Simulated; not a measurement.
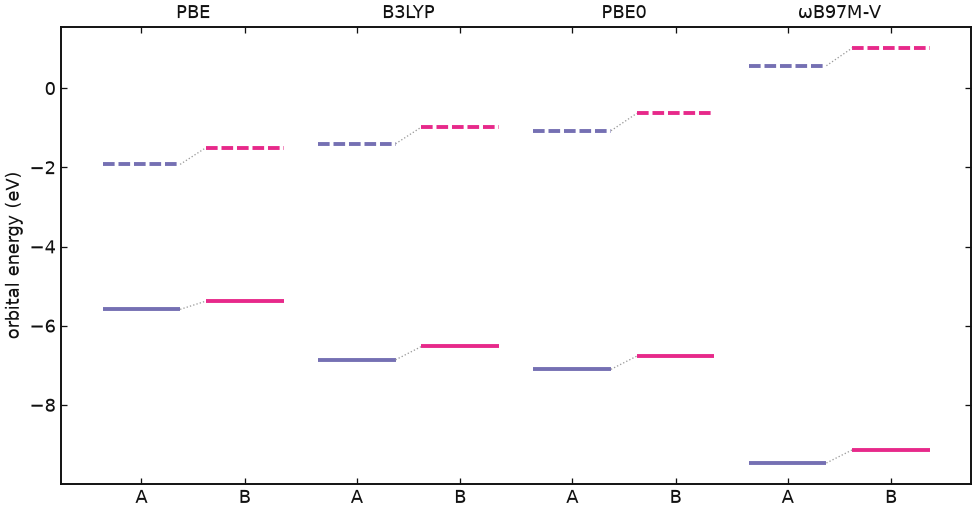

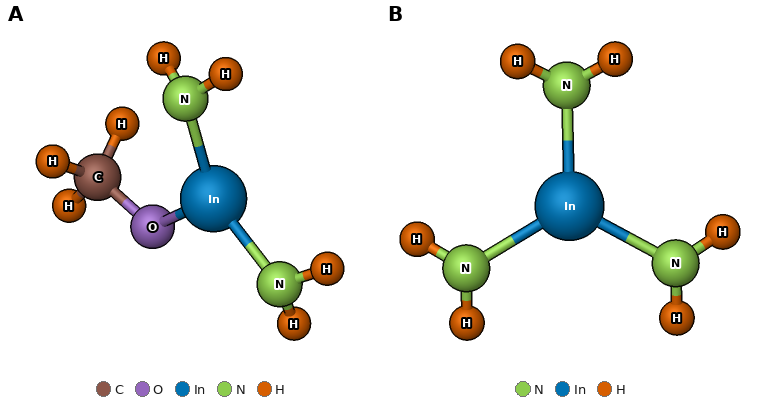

One change: A, CH₇InN₂O (SMILES C[O][In]([NH2])[NH2]), becomes B, InN₃H₆ (SMILES [NH2][In]([NH2])[NH2]). CH₃O (bound through O) on In is replaced by NH₂. HOMO (solid) and LUMO (dashed) computed in def2-TZVPP at PBE0-D4/def2-TZVP geometries, both minima by their frequencies, gas phase. Empty levels above zero depend strongly on the basis.

What does the change do to HOMO and LUMO?

PBE: the HOMO rises by 0.21 eV, the LUMO rises by 0.42 eV, and the separation goes from 3.66 to 3.88 eV. B3LYP: the HOMO rises by 0.34 eV, the LUMO rises by 0.42 eV, and the separation goes from 5.46 to 5.54 eV. PBE0: the HOMO rises by 0.33 eV, the LUMO rises by 0.44 eV, and the separation goes from 6.03 to 6.13 eV. ωB97M-V: the HOMO rises by 0.33 eV, the LUMO rises by 0.45 eV, and the separation goes from 10.03 to 10.15 eV.

Do the functionals agree on the effect?

They agree on the direction for both levels; the HOMO shift lies between 0.21 and 0.34 eV and the LUMO shift between 0.42 and 0.45 eV, while the separations themselves differ by up to 6.4 eV between functionals.

Note: core potentials past krypton; spin-orbit coupling is left out, and with In it can shift these values; one conformer of each flexible molecule.
